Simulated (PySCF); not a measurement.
# Frequency calculation, with input and output: CH₅AlO

CH₅AlO, computed with RKS PBE0-D4/def2-TZVP, density fitting (PySCF 2.14.0).

The geometry comes from this level: PBE0-D4/def2-TZVP.

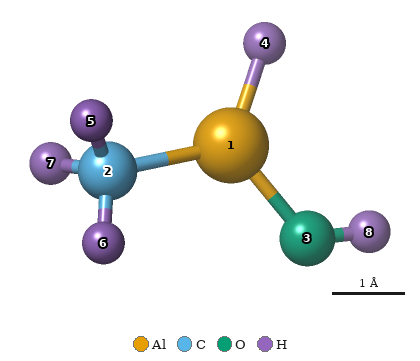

**Figure 1.** The input geometry (ball-and-stick view, seen at a tilt; atoms are numbered from 1 in the order of the input). Sticks mark near contacts. Bond lengths as drawn: Al–C 1.94 Å, Al–H 1.59 Å, Al–O 1.70 Å, C–H 1.09 to 1.10 Å and H–O 0.96 Å.

Input file
```python
import json, numpy as np
from pyscf import gto, scf, dft, mp, cc
EV, BOHR = 27.211386245988, 0.529177210903
mol = gto.M(atom="""
Al -0.913875 0.130064 -0.751545
C -0.697798 -1.367406 0.463840
O 0.061238 0.158778 -2.144940
H -1.944769 1.319693 -0.529376
H -0.574011 -1.028990 1.497061
H 0.163297 -1.985517 0.199931
H -1.585504 -2.009116 0.451648
H 0.007836 0.857076 -2.795306
""", basis="def2-tzvp", charge=0, spin=0, max_memory=8670, verbose=0)
def mean_field(mol, dm=None):
    mf = dft.RKS(mol, xc="pbe0").density_fit()
    mf.conv_tol = 1e-9; mf.grids.level = 4
    mf.kernel(dm0=dm)
    if not mf.converged: mf = mf.newton().run(mf.mo_coeff, mf.mo_occ)
    assert mf.converged
    return mf
def d4(mol):
    from pyscf.dispersion.dftd4 import DFTD4Dispersion
    real = gto.M(atom=[(mol.atom_pure_symbol(i), mol.atom_coord(i)) for i in range(8)], unit='B', charge=mol.charge, spin=None, basis='def2-svp', verbose=0)
    r = DFTD4Dispersion(real, xc="pbe0", atm=True).get_dispersion(grad=True); return r["energy"], r["gradient"]
def energy_and_gradient(mol, dm=None):
    mf = mean_field(mol, dm); e, g = d4(mol)
    return mf, (mf.e_tot + e) * EV, (mf.nuc_grad_method().kernel()[:8] + g) * EV / BOHR
out = {}
from pyscf.hessian import thermo
mf = mean_field(mol); n = mol.natm; h = mf.Hessian().kernel(); x0 = mol.atom_coords()
for i in range(n):
    for a in range(3):
        g = []
        for s in (1, -1):
            x = x0.copy(); x[i, a] += s * 0.005; g.append(d4(mol.set_geom_(x, unit='B', inplace=False))[1])
        h[i, :, a, :] += (g[0] - g[1]) / 0.01
for i in range(n): h[i, i] -= h[i].sum(0)  # translational sum rule: the analytic Hessian lacks the grid's response
w = thermo.harmonic_analysis(mol, h, imaginary_freq=False)['freq_wavenumber']; r = w[w > 0] * 1.239842e-4; T = [298.15, 498.15, 698.15, 898.15]
print("Vibrations: " + " ".join(f"{a:.2f}" for a in w) + f" cm⁻¹, zero-point energy {r.sum() / 2:.6f} eV")
A = [r.sum() / 2 + 8.617333e-5 * t * np.log(1 - np.exp(-r / 8.617333e-5 / t)).sum() for t in T]
out.update(energy=(mf.e_tot + d4(mol)[0]) * EV, converged=True, hessian=(h.transpose(0, 2, 1, 3).reshape(3 * n, -1) * EV / BOHR**2).round(5).tolist(), temperatures=T, free_energy=A)
out['s2'] = mf.spin_square()[0]; out['nelec'] = mol.nelec
print(f"Total energy {out['energy']:.6f} eV, <S^2> {out['s2']:.4f}")
json.dump(out, open("out.json", "w"), default=float)
```

Command:
```bash
OMP_NUM_THREADS=4 python run.py
```

The program's output
```
Vibrations: 50.05 199.71 358.64 462.00 544.66 620.53 677.45 698.75 737.12 872.77 1220.65 1440.52 1442.32 1905.94 3037.66 3109.87 3135.90 3958.25 cm⁻¹, zero-point energy 1.517119 eV
Total energy -9758.916325 eV, <S^2> 0.0000
```

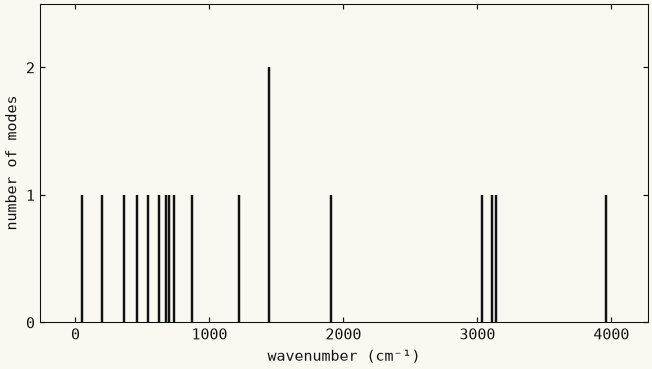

**Figure 2.** Harmonic vibrational wavenumbers from the force constants; neighbouring modes closer than 18 cm⁻¹ are counted in one stick. 18 modes from 50 to 3958 cm⁻¹, none imaginary.

Summary

| quantity | value |
| --- | --- |
| outcome | converged |
| total energy | −9758.9163 eV |
| hardware | 4 threads of Arm Neoverse V1, 23 GiB of memory available, shared host |
| wall time | 2 min (CPU time 7.3 min) |
| peak memory | 1.7 GiB |
